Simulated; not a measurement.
Run report: C$_{3}$H$_{10}$GeSi, nudged elastic band (part 1 of 2)

The run: nudged elastic band of C$_{3}$H$_{10}$GeSi. Method and program: RKS PBE/def2-SVP.

It belongs to a series of runs on one base structure; here: band between the two ends. Figures and captions count atoms from 1; the log counts them from 0 in places.

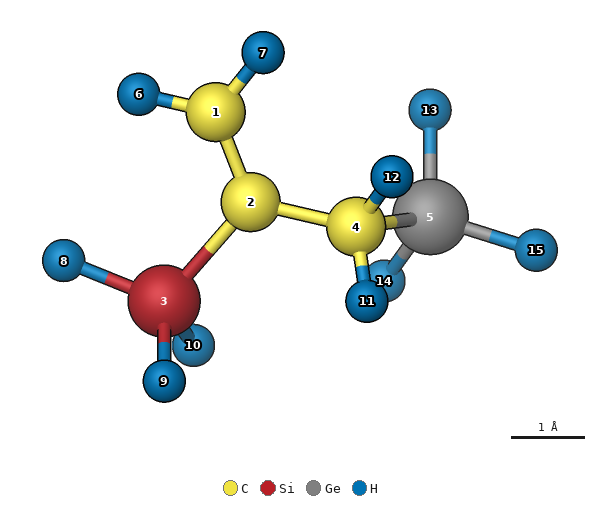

The starting structure (ball-and-stick view, seen at a tilt; atoms are numbered from 1 in the order of the input). Sticks mark near contacts. Bond lengths as drawn: C–C 1.35 to 1.51 Å, C–Ge 1.99 Å, C–H 1.10 to 1.11 Å, C–Si 1.89 Å, Ge–H 1.55 Å and H–Si 1.50 to 1.51 Å.

### Key numbers

| quantity | value |
| --- | --- |
| outcome | converged |
| highest image above the start | 0.051 eV |
| highest image above the end | 0.051 eV |
| hardware | 2 threads of Arm Neoverse V2, 24 GiB of memory available, shared host |
| wall time | 5.4 min (CPU time 11 min) |
| peak memory | 0.2 GiB |

### Notes

Whether the highest image is a saddle point, and of what order, was not checked.

### Input
```yaml
crystal:
  periodic: [false, false, false]
  atoms:
    - { symbol: C, position_ang: [-0.053635, 1.27099, 1.491217] }
    - { symbol: C, position_ang: [-0.385065, 0.287497, 0.620248] }
    - { symbol: Si, position_ang: [-1.976452, 0.456307, -0.393875] }
    - { symbol: C, position_ang: [0.462208, -0.946639, 0.438204] }
    - { symbol: Ge, position_ang: [1.763147, -0.775945, -1.063937] }
    - { symbol: H, position_ang: [-0.668393, 2.177781, 1.610281] }
    - { symbol: H, position_ang: [0.849696, 1.2023, 2.125584] }
    - { symbol: H, position_ang: [-2.649047, 1.760889, -0.067345] }
    - { symbol: H, position_ang: [-2.912523, -0.682316, -0.074259] }
    - { symbol: H, position_ang: [-1.697893, 0.397586, -1.873868] }
    - { symbol: H, position_ang: [-0.150271, -1.849025, 0.229111] }
    - { symbol: H, position_ang: [1.067161, -1.160085, 1.345103] }
    - { symbol: H, position_ang: [2.777302, 0.348335, -0.724788] }
    - { symbol: H, position_ang: [1.02935, -0.419365, -2.38323] }
    - { symbol: H, position_ang: [2.522517, -2.119111, -1.249145] }
basis:
  gaussian: { orbitals: def2-SVP }
hamiltonian:
  xc: pbe
neb:
  order_check: false
  images: 7
  f_tol: 0.05
  max_iterations: 58
  final_atoms:
    - { symbol: C, position_ang: [0.0330885, 1.43441067, 1.33845812] }
    - { symbol: C, position_ang: [-0.35640192, 0.37288088, 0.59228152] }
    - { symbol: Si, position_ang: [-1.96668877, 0.48889545, -0.39958546] }
    - { symbol: C, position_ang: [0.44026401, -0.90587615, 0.5336098] }
    - { symbol: Ge, position_ang: [1.7013387, -0.96592829, -1.01051083] }
    - { symbol: H, position_ang: [-0.54339661, 2.37327319, 1.36543835] }
    - { symbol: H, position_ang: [0.95026623, 1.40325291, 1.95564956] }
    - { symbol: H, position_ang: [-2.93517751, -0.56801972, 0.06870921] }
    - { symbol: H, position_ang: [-1.73076777, 0.25172774, -1.86896987] }
    - { symbol: H, position_ang: [-2.58160836, 1.84775757, -0.21008326] }
    - { symbol: H, position_ang: [-0.21018087, -1.80208334, 0.44857909] }
    - { symbol: H, position_ang: [1.06451552, -1.03611128, 1.44345218] }
    - { symbol: H, position_ang: [2.75465675, 0.16125675, -0.84355684] }
    - { symbol: H, position_ang: [0.9405705, -0.76132721, -2.34696663] }
    - { symbol: H, position_ang: [2.41762361, -2.34491017, -1.03720393] }
  initial_path:
    images:
      - { positions_ang: [[-0.053635, 1.27099, 1.491217], [-0.385065, 0.287497, 0.620248], [-1.976452, 0.456307, -0.393875], [0.462208, -0.946639, 0.438204], [1.763147, -0.775945, -1.063937], [-0.668393, 2.177781, 1.610281], [0.849696, 1.2023, 2.125584], [-2.649047, 1.760889, -0.067345], [-2.912523, -0.682316, -0.074259], [-1.697893, 0.397586, -1.873868], [-0.150271, -1.849025, 0.229111], [1.067161, -1.160085, 1.345103], [2.777302, 0.348335, -0.724788], [1.02935, -0.419365, -2.38323], [2.522517, -2.119111, -1.249145]] }
      - { positions_ang: [[-0.02927298, 1.221688, 1.46161545], [-0.40103034, 0.26078514, 0.59268612], [-2.02041782, 0.43579542, -0.36463294], [0.46318154, -0.96437306, 0.37718786], [1.79870436, -0.71787617, -1.03516226], [-0.65317496, 2.13504906, 1.60632088], [0.88608065, 1.15828515, 2.05382062], [-2.47119374, 1.4215136, -0.48560088], [-2.8628209, -0.09711852, -0.00122092], [-2.01554188, 0.11109736, -1.37647336], [-0.16698896, -1.83429594, 0.09205499], [0.9966541, -1.23969009, 1.29756962], [2.76984178, 0.39020235, -0.59402472], [1.10937666, -0.28773355, -2.34405934], [2.57470451, -2.04412973, -1.25078012]] }
      - { positions_ang: [[-0.00491096, 1.172386, 1.4320139], [-0.41699568, 0.23407328, 0.56512423], [-2.06438365, 0.41528383, -0.33539087], [0.46415507, -0.98210712, 0.31617173], [1.83426172, -0.65980734, -1.00638753], [-0.63795693, 2.09231711, 1.60236076], [0.92246529, 1.11427029, 1.98205723], [-2.29334049, 1.08213821, -0.90385675], [-2.81311881, 0.48807896, 0.07181716], [-2.33319076, -0.17539129, -0.87907872], [-0.18370692, -1.81956689, -0.04500101], [0.92614721, -1.31929518, 1.25003623], [2.76238155, 0.4320697, -0.46326143], [1.18940332, -0.1561021, -2.30488869], [2.62689202, -1.96914847, -1.25241524]] }
      - { positions_ang: [[0.01945106, 1.123084, 1.40241235], [-0.43296102, 0.20736141, 0.53756235], [-2.10834947, 0.39477225, -0.30614881], [0.46512861, -0.99984118, 0.25515559], [1.86981907, -0.6017385, -0.97761279], [-0.62273889, 2.04958517, 1.59840064], [0.95884994, 1.07025544, 1.91029385], [-2.11548723, 0.74276281, -1.32211263], [-2.76341671, 1.07327645, 0.14485524], [-2.65083963, -0.46187993, -0.38168408], [-0.20042487, -1.80483783, -0.18205702], [0.85564031, -1.39890028, 1.20250285], [2.75492133, 0.47393704, -0.33249815], [1.26942998, -0.02447065, -2.26571803], [2.67907954, -1.8941672, -1.25405036]] }
      - { positions_ang: [[0.04381309, 1.07378199, 1.3728108], [-0.44892637, 0.18064955, 0.51000046], [-2.1523153, 0.37426066, -0.27690675], [0.46610214, -1.01757523, 0.19413945], [1.90537643, -0.54366967, -0.94883805], [-0.60752085, 2.00685323, 1.59444051], [0.99523459, 1.02624058, 1.83853046], [-1.93763397, 0.40338741, -1.74036851], [-2.71371461, 1.65847393, 0.21789332], [-2.96848851, -0.74836858, 0.11571056], [-0.21714283, -1.79010877, -0.31911302], [0.78513341, -1.47850537, 1.15496947], [2.7474611, 0.51580439, -0.20173486], [1.34945664, 0.1071608, -2.22654738], [2.73126705, -1.81918593, -1.25568548]] }
      - { positions_ang: [[0.04113194, 1.16393916, 1.36422263], [-0.42579525, 0.22870738, 0.53057073], [-2.10590867, 0.40291936, -0.30757643], [0.45964261, -0.98965046, 0.27900704], [1.854367, -0.64923433, -0.96425625], [-0.59148979, 2.09845822, 1.53718997], [0.9839925, 1.12049367, 1.86781024], [-2.18701986, 0.16053563, -1.28809908], [-2.4679779, 1.30678738, -0.30382248], [-2.87176847, -0.09933704, 0.03426211], [-0.21540234, -1.79310241, -0.12718999], [0.85497894, -1.36790685, 1.22709015], [2.74926001, 0.42716748, -0.36219036], [1.2472351, -0.1099612, -2.25665219], [2.65285619, -1.95061699, -1.20106509]] }
      - { positions_ang: [[0.03845079, 1.25409633, 1.35563446], [-0.40266414, 0.27676522, 0.55114099], [-2.05950203, 0.43157806, -0.33824611], [0.45318308, -0.96172569, 0.36387463], [1.80335756, -0.75479898, -0.97967444], [-0.57545873, 2.19006321, 1.47993943], [0.97275041, 1.21474675, 1.89709001], [-2.43640574, -0.08231615, -0.83582965], [-2.22224119, 0.95510083, -0.82553827], [-2.77504844, 0.5496945, -0.04718635], [-0.21366185, -1.79609606, 0.06473303], [0.92482447, -1.25730832, 1.29921082], [2.75105892, 0.33853057, -0.52264585], [1.14501357, -0.3270832, -2.286757], [2.57444533, -2.08204805, -1.1464447]] }
      - { positions_ang: [[0.03576965, 1.3442535, 1.34704629], [-0.37953303, 0.32482305, 0.57171126], [-2.0130954, 0.46023675, -0.36891578], [0.44672355, -0.93380092, 0.44874221], [1.75234813, -0.86036364, -0.99509264], [-0.55942767, 2.2816682, 1.42268889], [0.96150832, 1.30899983, 1.92636978], [-2.68579162, -0.32516793, -0.38356022], [-1.97650448, 0.60341428, -1.34725407], [-2.6783284, 1.19872603, -0.1286348], [-0.21192136, -1.7990897, 0.25665606], [0.99467, -1.1467098, 1.3713315], [2.75285783, 0.24989366, -0.68310135], [1.04279203, -0.5442052, -2.31686182], [2.49603447, -2.21347911, -1.09182431]] }
      - { positions_ang: [[0.0330885, 1.43441067, 1.33845812], [-0.35640192, 0.37288088, 0.59228152], [-1.96668877, 0.48889545, -0.39958546], [0.44026401, -0.90587615, 0.5336098], [1.7013387, -0.96592829, -1.01051083], [-0.54339661, 2.37327319, 1.36543835], [0.95026623, 1.40325291, 1.95564956], [-2.93517751, -0.56801972, 0.06870921], [-1.73076777, 0.25172774, -1.86896987], [-2.58160836, 1.84775757, -0.21008326], [-0.21018087, -1.80208334, 0.44857909], [1.06451552, -1.03611128, 1.44345218], [2.75465675, 0.16125675, -0.84355684], [0.9405705, -0.76132721, -2.34696663], [2.41762361, -2.34491017, -1.03720393]] }
```

Run as:
```bash
dft run input.yaml --threads 2 --pin off --max-ram 3072MiB --backend cpu --events-out ev --progress --plain --runs-dir out
```

### What the program printed
```
Engine: dft, aarch64-unknown-linux-gnu
Functional definition: PBE
  parameter kappa = 0.804
  parameter beta = 0.06672455060314922
  exchange = pbe_x(kappa = kappa, mu = beta*pi^2/3)
  correlation = pbe_c(beta = beta)
1601 factors; their error is unknown
mean field evaluation 1: about -67629.4044 eV, gradient 6.3e1 eV
mean field evaluation 2: about -67606.4566 eV, gradient 1.1e2 eV
mean field evaluation 4: about -67639.3838 eV, gradient 8.4e0 eV
mean field evaluation 8: about -67639.5516 eV, gradient 2.0e-1 eV
mean field evaluation 16: about -67639.4517 eV, gradient 3.2e-4 eV
mean field -67639.45166534 eV, -2485.7040010343 hartree, gradient 2.7e-5 eV, S^2 0.000000; 0 other end points of the search recorded, 0 dependent functions left out
the calculation of the forces begins
reference -67639.45170907 eV, -2485.7040026414 hartree; 37, 37 occupied and 105, 105 virtual orbitals, 1601 factors
1601 factors; their error is unknown
mean field evaluation 32: about -67639.4517 eV, gradient 4.2e-3 eV
mean field -67639.45171181 eV, -2485.7040027420 hartree, gradient 2.7e-5 eV, S^2 0.000000; 0 other end points of the search recorded, 0 dependent functions left out
[... from here on the field's lines of each further geometry are left out, up to the last ...]
NEB iter   1: max|band force component| = 1.206e2 eV/Å  barrier→ = 51.8934 eV  barrier← = 51.8934 eV  Δτ_max = 0.1999 Å  (261 SCF iters)
NEB iter   2: max|band force component| = 4.639e1 eV/Å  barrier→ = 17.7183 eV  barrier← = 17.7184 eV  Δτ_max = 0.1982 Å  (248 SCF iters)
NEB iter   3: max|band force component| = 2.209e1 eV/Å  barrier→ = 8.8580 eV  barrier← = 8.8580 eV  Δτ_max = 0.2000 Å  (231 SCF iters)
NEB iter   4: max|band force component| = 7.502e0 eV/Å  barrier→ = 3.4452 eV  barrier← = 3.4452 eV  Δτ_max = 0.2000 Å  (239 SCF iters)
NEB iter   5: max|band force component| = 3.124e0 eV/Å  barrier→ = 1.0481 eV  barrier← = 1.0482 eV  Δτ_max = 0.2000 Å  (221 SCF iters)
NEB iter   6: max|band force component| = 9.622e-1 eV/Å  barrier→ = 0.2257 eV  barrier← = 0.2258 eV  Δτ_max = 0.1988 Å  (210 SCF iters)
NEB iter   7: max|band force component| = 4.636e-1 eV/Å  barrier→ = 0.0907 eV  barrier← = 0.0907 eV  CI = image 6  Δτ_max = 0.1320 Å  (210 SCF iters)
NEB iter   8: max|band force component| = 3.842e-1 eV/Å  barrier→ = 0.0687 eV  barrier← = 0.0687 eV  CI = image 6  Δτ_max = 0.0920 Å  (214 SCF iters)
NEB iter   9: max|band force component| = 1.271e-1 eV/Å  barrier→ = 0.0584 eV  barrier← = 0.0585 eV  CI = image 6  Δτ_max = 0.0850 Å  (212 SCF iters)
NEB iter  10: max|band force component| = 1.170e-1 eV/Å  barrier→ = 0.0545 eV  barrier← = 0.0546 eV  CI = image 6  Δτ_max = 0.0886 Å  (214 SCF iters)
NEB iter  11: max|band force component| = 8.785e-2 eV/Å  barrier→ = 0.0528 eV  barrier← = 0.0529 eV  CI = image 6  Δτ_max = 0.0876 Å  (210 SCF iters)
NEB iter  12: max|band force component| = 5.911e-2 eV/Å  barrier→ = 0.0518 eV  barrier← = 0.0519 eV  CI = image 6  Δτ_max = 0.0562 Å  (214 SCF iters)
NEB iter  13: max|band force component| = 8.783e-2 eV/Å  barrier→ = 0.0512 eV  barrier← = 0.0512 eV  CI = image 6  Δτ_max = 0.0282 Å  (210 SCF iters)
the calculation of the forces begins
reference -67639.43308291 eV, -2485.7033181427 hartree; 37, 37 occupied and 105, 105 virtual orbitals, 1601 factors
1601 factors; their error is unknown
mean field evaluation 960: about -67639.4008 eV, gradient 4.3e-2 eV
mean field -67639.40082907 eV, -2485.7021328357 hartree, gradient 2.8e-5 eV, S^2 0.000000; 1 other end points of the search recorded, 0 dependent functions left out
the calculation of the forces begins
reference -67639.40087261 eV, -2485.7021344359 hartree; 37, 37 occupied and 105, 105 virtual orbitals, 1601 factors
NEB iter  14: max|band force component| = 4.822e-2 eV/Å  barrier→ = 0.0508 eV  barrier← = 0.0509 eV  CI = image 6  Δτ_max = 0.0000 Å  (422 SCF iters)
```
